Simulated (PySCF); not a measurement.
C2H7F3OSi2: geometry relaxation (part 1 of 2)

- system: C2H7F3OSi2
- method: PBE0-D3(BJ)/def2-SVP geometry optimisation, gas phase (PySCF 2.14.0)

Figures and captions count atoms from 1; PySCF's output counts them from 0.

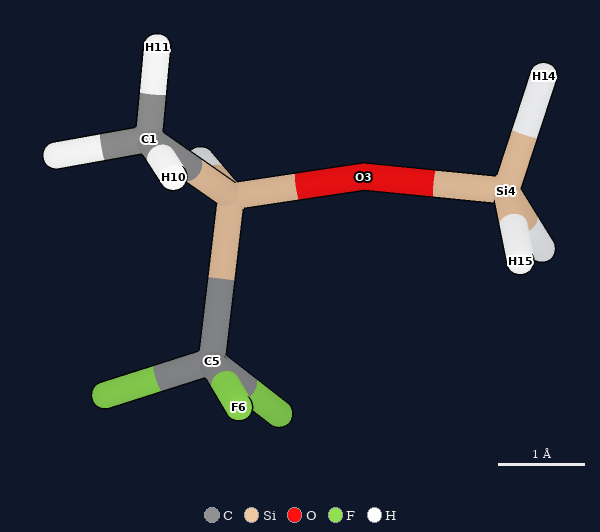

**Figure 1.** The starting structure (stick view, seen at a tilt; atoms are numbered from 1 in the order of the input). Bond lengths as drawn: C–F 1.33 to 1.36 Å, C–H 1.09 to 1.10 Å, C–Si 1.86 to 1.95 Å, H–Si 1.42 to 1.47 Å and O–Si 1.59 to 1.68 Å.

The input
```
{"job": {"xc": "PBE0", "basis": "def2-SVP", "d3": "d3bj", "grid": 1, "shake": 0.01, "kind": "geom"}, "charge": 0, "multiplicity": 1}
C     -1.070480     1.781870    -0.449830
Si    -0.295540     0.132330    -0.818770
O      1.129920    -0.003360    -0.133500
Si     2.464990    -0.471090     0.781460
C     -1.402410    -1.215620     0.047140
F     -1.591360    -0.953490     1.369930
F     -2.627250    -1.321600    -0.472410
F     -0.846930    -2.440270    -0.010440
H     -2.082670     1.878880    -0.877470
H     -1.199720     1.969150     0.626830
H     -0.501540     2.616820    -0.846900
H     -0.171680    -0.281180    -2.201470
H      2.722220    -1.827070     0.368770
H      3.447750     0.496790     0.430080
H      2.009350    -0.379540     2.179330
```

The first line tells a small driver script what to run in PySCF; the rest is the geometry in Å.

Launched with:
```bash
OMP_NUM_THREADS=1 python <driver script> task.json out
```

Log
```
step   0  E = -1033.02200023  max force = 0.047068
step   1  E = -1033.03289530  max force = 0.004154
step   2  E = -1033.03317884  max force = 0.001075
step   3  E = -1033.03322379  max force = 0.001302
step   4  E = -1033.03326443  max force = 0.001595
step   5  E = -1033.03334375  max force = 0.002423
step   6  E = -1033.03342707  max force = 0.002367
step   7  E = -1033.03351943  max force = 0.001265
step   8  E = -1033.03360166  max force = 0.000707
step   9  E = -1033.03363749  max force = 0.000974
step  10  E = -1033.03370917  max force = 0.001163
step  11  E = -1033.03376295  max force = 0.001448
step  12  E = -1033.03383305  max force = 0.001216
step  13  E = -1033.03394414  max force = 0.001431
step  14  E = -1033.03398514  max force = 0.001237
step  15  E = -1033.03392153  max force = 0.001229
step  16  E = -1033.03399154  max force = 0.001043
step  17  E = -1033.03404293  max force = 0.000880
step  18  E = -1033.03403797  max force = 0.000841
step  19  E = -1033.03405405  max force = 0.000592
step  20  E = -1033.03406907  max force = 0.000590
step  21  E = -1033.03407992  max force = 0.000738
step  22  E = -1033.03408811  max force = 0.001005
step  23  E = -1033.03409398  max force = 0.000710
step  24  E = -1033.03409991  max force = 0.000337
optimisation converged
```

Trajectory as extended XYZ (Å, eV, eV/Å), 25 frames, from step=0 to step=24
```
15
Properties=species:S:1:pos:R:3:forces:R:3 step=0 energy=-28109.96042
C    -1.0705    1.7819   -0.4498   -0.6741   0.0369  -0.0776
Si   -0.2955    0.1323   -0.8188   -1.6202  -0.0094   0.5907
O     1.1299   -0.0034   -0.1335    2.1034  -0.1193   1.0093
Si    2.4650   -0.4711    0.7815   -2.4203   0.3595  -0.4551
C    -1.4024   -1.2156    0.0471   -0.0694  -0.0257   0.5866
F    -1.5914   -0.9535    1.3699    0.2820   0.0673  -0.3764
F    -2.6273   -1.3216   -0.4724   -0.3033   0.0478  -0.3454
F    -0.8469   -2.4403   -0.0104    0.0982   0.0626  -0.0637
H    -2.0827    1.8789   -0.8775    0.0195  -0.1705  -0.1087
H    -1.1997    1.9691    0.6268    0.1909  -0.2705   0.0915
H    -0.5015    2.6168   -0.8469    0.4335   0.3342  -0.2473
H    -0.1717   -0.2812   -2.2015   -0.1748  -0.0164  -0.8743
H     2.7222   -1.8271    0.3688    0.5885  -0.9312  -0.0776
H     3.4478    0.4968    0.4301    1.2894   0.6999  -0.0991
H     2.0093   -0.3795    2.1793    0.2568  -0.0652   0.4470
15
Properties=species:S:1:pos:R:3:forces:R:3 step=1 energy=-28110.25688
C    -1.1398    1.7965   -0.4922    0.0899   0.0958   0.1363
Si   -0.3238    0.1512   -0.7668   -0.0868  -0.0462  -0.1066
O     1.1597    0.0529   -0.0639   -0.1980   0.0487  -0.1083
Si    2.4692   -0.5026    0.7793    0.1239   0.2136   0.0013
C    -1.4303   -1.1950    0.0678    0.0198   0.0081  -0.0911
F    -1.6100   -0.9331    1.3735   -0.0580  -0.0295   0.0579
F    -2.6509   -1.2607   -0.4983    0.1087   0.0202   0.0798
F    -0.8876   -2.4213   -0.0135   -0.0331   0.0061   0.0126
H    -2.1375    1.8230   -0.9510   -0.0755  -0.0844  -0.0706
H    -1.2636    1.9787    0.5859    0.0138   0.0112   0.0296
H    -0.5552    2.6278   -0.9145    0.0552  -0.0439  -0.0090
H    -0.2519   -0.2065   -2.2119    0.0639  -0.0171   0.0305
H     2.8201   -1.8912    0.3698   -0.0014  -0.0184  -0.0336
H     3.5993    0.4323    0.4859    0.0047  -0.1264   0.0265
H     2.1800   -0.4685    2.2398   -0.0270  -0.0378   0.0448
15
Properties=species:S:1:pos:R:3:forces:R:3 step=2 energy=-28110.26460
C    -1.1375    1.7983   -0.4879   -0.0268   0.0510   0.0553
Si   -0.3309    0.1523   -0.7720   -0.0406  -0.0422  -0.0252
O     1.1535    0.0656   -0.0750    0.0325   0.0551  -0.0162
Si    2.4642   -0.4900    0.7711   -0.0198   0.0357   0.0275
C    -1.4256   -1.1963    0.0741   -0.0241  -0.0359   0.0047
F    -1.6061   -0.9384    1.3816    0.0160   0.0090   0.0255
F    -2.6475   -1.2644   -0.4831    0.0075   0.0248  -0.0137
F    -0.8840   -2.4226   -0.0081    0.0111   0.0076  -0.0027
H    -2.1372    1.8167   -0.9498    0.0061  -0.0110  -0.0068
H    -1.2559    1.9837    0.5912    0.0070  -0.0069  -0.0155
H    -0.5449    2.6205   -0.9168    0.0166  -0.0236  -0.0119
H    -0.2498   -0.2092   -2.2145    0.0139  -0.0141   0.0096
H     2.8006   -1.8801    0.3503    0.0099  -0.0052  -0.0142
H     3.6161    0.4175    0.4969   -0.0023  -0.0294  -0.0106
H     2.1628   -0.4703    2.2322   -0.0068  -0.0149  -0.0058
15
Properties=species:S:1:pos:R:3:forces:R:3 step=3 energy=-28110.26582
C    -1.1390    1.8003   -0.4859   -0.0270   0.0044  -0.0008
Si   -0.3347    0.1533   -0.7730   -0.0248  -0.0276   0.0086
O     1.1526    0.0746   -0.0817    0.0669   0.0654  -0.0051
Si    2.4595   -0.4879    0.7657   -0.0374  -0.0366   0.0196
C    -1.4211   -1.1962    0.0810    0.0197   0.0102   0.0018
F    -1.5930   -0.9378    1.3903   -0.0005  -0.0105  -0.0108
F    -2.6450   -1.2623   -0.4714   -0.0077  -0.0044   0.0116
F    -0.8773   -2.4212   -0.0051   -0.0155   0.0022   0.0034
H    -2.1395    1.8166   -0.9467    0.0114   0.0116   0.0054
H    -1.2519    1.9885    0.5927    0.0038  -0.0039  -0.0058
H    -0.5425    2.6158   -0.9218    0.0025  -0.0035  -0.0064
H    -0.2528   -0.2127   -2.2138   -0.0034  -0.0088  -0.0001
H     2.7898   -1.8778    0.3362    0.0080   0.0005  -0.0021
H     3.6205    0.4072    0.4981    0.0029   0.0071  -0.0116
H     2.1519   -0.4770    2.2257    0.0010  -0.0062  -0.0077
15
Properties=species:S:1:pos:R:3:forces:R:3 step=4 energy=-28110.26693
C    -1.1420    1.8043   -0.4855   -0.0082  -0.0410  -0.0452
Si   -0.3382    0.1563   -0.7734   -0.0075  -0.0149   0.0329
O     1.1548    0.0889   -0.0917    0.0554   0.0696  -0.0101
Si    2.4537   -0.4896    0.7568   -0.0230  -0.0820   0.0060
C    -1.4131   -1.1952    0.0923    0.0097   0.0105   0.0195
F    -1.5725   -0.9389    1.4037    0.0047   0.0021  -0.0139
F    -2.6423   -1.2612   -0.4476   -0.0210  -0.0045   0.0013
F    -0.8702   -2.4199    0.0004   -0.0020  -0.0062  -0.0059
H    -2.1444    1.8201   -0.9418    0.0063   0.0209   0.0109
H    -1.2458    1.9971    0.5926    0.0003   0.0036   0.0068
H    -0.5430    2.6125   -0.9315   -0.0074   0.0133   0.0027
H    -0.2602   -0.2160   -2.2126   -0.0158  -0.0052  -0.0042
H     2.7768   -1.8782    0.3156   -0.0002   0.0042   0.0069
H     3.6251    0.3933    0.4975    0.0027   0.0289  -0.0037
H     2.1392   -0.4901    2.2152    0.0058   0.0006  -0.0042
15
Properties=species:S:1:pos:R:3:forces:R:3 step=5 energy=-28110.26909
C    -1.1513    1.8140   -0.4876    0.0293  -0.0931  -0.0969
Si   -0.3454    0.1655   -0.7734    0.0279   0.0047   0.0557
O     1.1635    0.1274   -0.1195    0.0153   0.0624  -0.0227
Si    2.4383   -0.5013    0.7310    0.0165  -0.1246  -0.0212
C    -1.3884   -1.1894    0.1252   -0.0004   0.0397   0.0217
F    -1.5098   -0.9347    1.4410    0.0023   0.0003  -0.0193
F    -2.6325   -1.2551   -0.3789   -0.0229  -0.0162   0.0024
F    -0.8468   -2.4129    0.0158    0.0035  -0.0149  -0.0036
H    -2.1605    1.8280   -0.9275   -0.0036   0.0228   0.0167
H    -1.2307    2.0201    0.5895   -0.0056   0.0157   0.0202
H    -0.5532    2.6085   -0.9586   -0.0220   0.0373   0.0200
H    -0.2855   -0.2238   -2.2087   -0.0302  -0.0009  -0.0085
H     2.7388   -1.8864    0.2606   -0.0179   0.0069   0.0166
H     3.6348    0.3535    0.4963   -0.0040   0.0501   0.0161
H     2.1062   -0.5300    2.1848    0.0118   0.0097   0.0027
15
Properties=species:S:1:pos:R:3:forces:R:3 step=6 energy=-28110.27136
C    -1.1627    1.8251   -0.4933    0.0559  -0.0980  -0.1015
Si   -0.3498    0.1788   -0.7724    0.0512   0.0230   0.0459
O     1.1774    0.1749   -0.1541   -0.0318   0.0384  -0.0261
Si    2.4181   -0.5224    0.6966    0.0539  -0.1217  -0.0354
C    -1.3533   -1.1777    0.1676   -0.0269   0.0449   0.0237
F    -1.4286   -0.9220    1.4865    0.0021   0.0109  -0.0099
F    -2.6144   -1.2478   -0.2919   -0.0143  -0.0174  -0.0050
F    -0.8126   -2.3998    0.0410    0.0185  -0.0225  -0.0065
H    -2.1812    1.8336   -0.9099   -0.0133   0.0111   0.0147
H    -1.2145    2.0484    0.5818   -0.0095   0.0193   0.0242
H    -0.5748    2.6110   -0.9913   -0.0272   0.0437   0.0274
H    -0.3172   -0.2326   -2.2024   -0.0344  -0.0005  -0.0068
H     2.6834   -1.9027    0.1912   -0.0272   0.0071   0.0165
H     3.6438    0.2995    0.4967   -0.0097   0.0488   0.0306
H     2.0643   -0.5829    2.1441    0.0129   0.0128   0.0084
15
Properties=species:S:1:pos:R:3:forces:R:3 step=7 energy=-28110.27387
C    -1.1705    1.8315   -0.5004    0.0535  -0.0450  -0.0523
Si   -0.3480    0.1898   -0.7713    0.0493   0.0224   0.0130
O     1.1897    0.2048   -0.1753   -0.0511   0.0084  -0.0158
Si    2.4055   -0.5438    0.6726    0.0544  -0.0651  -0.0314
C    -1.3278   -1.1642    0.1967   -0.0378   0.0371   0.0096
F    -1.3772   -0.9013    1.5152   -0.0030   0.0093  -0.0029
F    -2.5975   -1.2436   -0.2377    0.0005  -0.0129   0.0013
F    -0.7837   -2.3850    0.0656    0.0211  -0.0178   0.0011
H    -2.1958    1.8307   -0.8996   -0.0138  -0.0066   0.0059
H    -1.2083    2.0663    0.5734   -0.0084   0.0105   0.0139
H    -0.5986    2.6208   -1.0118   -0.0193   0.0259   0.0187
H    -0.3375   -0.2382   -2.1971   -0.0228  -0.0017  -0.0020
H     2.6395   -1.9203    0.1436   -0.0192   0.0047   0.0065
H     3.6486    0.2588    0.5000   -0.0104   0.0236   0.0269
H     2.0393   -0.6229    2.1161    0.0069   0.0073   0.0074
15
Properties=species:S:1:pos:R:3:forces:R:3 step=8 energy=-28110.27611
C    -1.1746    1.8350   -0.5083    0.0248   0.0325   0.0190
Si   -0.3421    0.1990   -0.7711    0.0258   0.0011  -0.0189
O     1.2002    0.2191   -0.1861   -0.0363  -0.0186   0.0002
Si    2.4012   -0.5656    0.6557    0.0162   0.0149  -0.0111
C    -1.3129   -1.1480    0.2161   -0.0328   0.0150  -0.0037
F    -1.3553   -0.8708    1.5316   -0.0093   0.0100   0.0070
F    -2.5848   -1.2423   -0.2093    0.0184  -0.0040   0.0063
F    -0.7604   -2.3671    0.0951    0.0133  -0.0064   0.0068
H    -2.2046    1.8198   -0.8955   -0.0056  -0.0192  -0.0052
H    -1.2095    2.0755    0.5654   -0.0026  -0.0052  -0.0028
H    -0.6226    2.6362   -1.0230   -0.0030  -0.0039  -0.0006
H    -0.3488   -0.2416   -2.1936   -0.0028  -0.0032   0.0032
H     2.6088   -1.9385    0.1098    0.0015  -0.0001  -0.0077
H     3.6530    0.2288    0.5056   -0.0053  -0.0090   0.0067
H     2.0302   -0.6560    2.0976   -0.0022  -0.0040   0.0008
15
Properties=species:S:1:pos:R:3:forces:R:3 step=9 energy=-28110.27708
C    -1.1741    1.8370   -0.5118    0.0042   0.0501   0.0373
Si   -0.3384    0.2028   -0.7713    0.0039  -0.0087  -0.0236
O     1.2042    0.2205   -0.1885   -0.0117  -0.0231   0.0100
Si    2.4015   -0.5780    0.6474   -0.0068   0.0368   0.0023
C    -1.3109   -1.1366    0.2253   -0.0183   0.0035  -0.0054
F    -1.3594   -0.8452    1.5375   -0.0068   0.0083   0.0068
F    -2.5805   -1.2420   -0.2031    0.0156  -0.0017   0.0019
F    -0.7517   -2.3548    0.1194    0.0044   0.0024   0.0128
H    -2.2054    1.8119   -0.8958    0.0015  -0.0143  -0.0073
H    -1.2106    2.0782    0.5619    0.0017  -0.0098  -0.0084
H    -0.6316    2.6443   -1.0270    0.0042  -0.0133  -0.0093
H    -0.3504   -0.2442   -2.1917    0.0022  -0.0032   0.0036
H     2.5999   -1.9477    0.0909    0.0106  -0.0014  -0.0124
H     3.6558    0.2140    0.5083    0.0002  -0.0162  -0.0049
H     2.0294   -0.6769    2.0887   -0.0049  -0.0095  -0.0034
15
Properties=species:S:1:pos:R:3:forces:R:3 step=10 energy=-28110.27903
C    -1.1693    1.8458   -0.5213   -0.0351   0.0552   0.0518
Si   -0.3303    0.2127   -0.7702   -0.0449  -0.0171  -0.0263
O     1.2148    0.2248   -0.1967    0.0392  -0.0284   0.0351
Si    2.3989   -0.6166    0.6195   -0.0419   0.0598   0.0259
C    -1.3071   -1.1008    0.2571    0.0252  -0.0227   0.0015
F    -1.3753   -0.7628    1.5573   -0.0010   0.0085   0.0010
F    -2.5692   -1.2395   -0.1807   -0.0006  -0.0013  -0.0089
F    -0.7295   -2.3154    0.2024   -0.0144   0.0169   0.0172
H    -2.2039    1.7961   -0.8962    0.0143   0.0066  -0.0084
H    -1.2065    2.0907    0.5518    0.0110  -0.0119  -0.0149
H    -0.6482    2.6621   -1.0432    0.0172  -0.0238  -0.0234
H    -0.3556   -0.2556   -2.1837    0.0044  -0.0023   0.0024
H     2.5756   -1.9722    0.0240    0.0240  -0.0021  -0.0179
H     3.6630    0.1637    0.5132    0.0106  -0.0200  -0.0233
H     2.0203   -0.7497    2.0568   -0.0079  -0.0174  -0.0116
15
Properties=species:S:1:pos:R:3:forces:R:3 step=11 energy=-28110.28049
C    -1.1604    1.8575   -0.5307   -0.0531   0.0312   0.0393
Si   -0.3254    0.2207   -0.7676   -0.0744  -0.0134  -0.0186
O     1.2227    0.2259   -0.2032    0.0654  -0.0258   0.0505
Si    2.3933   -0.6576    0.5902   -0.0517   0.0550   0.0309
C    -1.3065   -1.0642    0.2923    0.0578  -0.0359   0.0084
F    -1.3974   -0.6740    1.5765    0.0039  -0.0014  -0.0022
F    -2.5596   -1.2389   -0.1561   -0.0155  -0.0052  -0.0146
F    -0.7110   -2.2726    0.2955   -0.0225   0.0258   0.0133
H    -2.1978    1.7917   -0.8969    0.0192   0.0273  -0.0061
H    -1.1941    2.1086    0.5411    0.0158  -0.0054  -0.0149
H    -0.6522    2.6742   -1.0637    0.0233  -0.0225  -0.0272
H    -0.3630   -0.2699   -2.1731   -0.0001   0.0001  -0.0001
H     2.5561   -1.9939   -0.0511    0.0251  -0.0005  -0.0167
H     3.6673    0.1095    0.5163    0.0137  -0.0118  -0.0269
H     2.0056   -0.8336    2.0205   -0.0068  -0.0174  -0.0149
15
Properties=species:S:1:pos:R:3:forces:R:3 step=12 energy=-28110.28240
C    -1.1532    1.8673   -0.5345   -0.0379  -0.0101   0.0031
Si   -0.3294    0.2226   -0.7643   -0.0625  -0.0045   0.0010
O     1.2209    0.2241   -0.2046    0.0513  -0.0112   0.0442
Si    2.3873   -0.6760    0.5755   -0.0301   0.0205   0.0085
C    -1.3080   -1.0508    0.3122    0.0530  -0.0262   0.0111
F    -1.4105   -0.6356    1.5877    0.0008  -0.0065  -0.0046
F    -2.5561   -1.2462   -0.1409   -0.0199  -0.0067  -0.0097
F    -0.7020   -2.2535    0.3442   -0.0134   0.0228   0.0041
H    -2.1919    1.8058   -0.8973    0.0141   0.0323  -0.0001
H    -1.1790    2.1257    0.5352    0.0126   0.0047  -0.0069
H    -0.6395    2.6728   -1.0788    0.0186  -0.0111  -0.0167
H    -0.3727   -0.2782   -2.1659   -0.0076   0.0010  -0.0023
H     2.5533   -1.9987   -0.0940    0.0137   0.0018  -0.0088
H     3.6649    0.0859    0.5158    0.0089   0.0037  -0.0126
H     1.9938   -0.8819    1.9999   -0.0014  -0.0105  -0.0102
```

Timing: the PBE0-D3(BJ)/def2-SVP geometry optimisation behind this (15 atoms in its input) took 5.1 min of wall time on one thread of Arm Neoverse V2, with a peak memory of 0.62 GiB. The host was shared, so the time is rough.
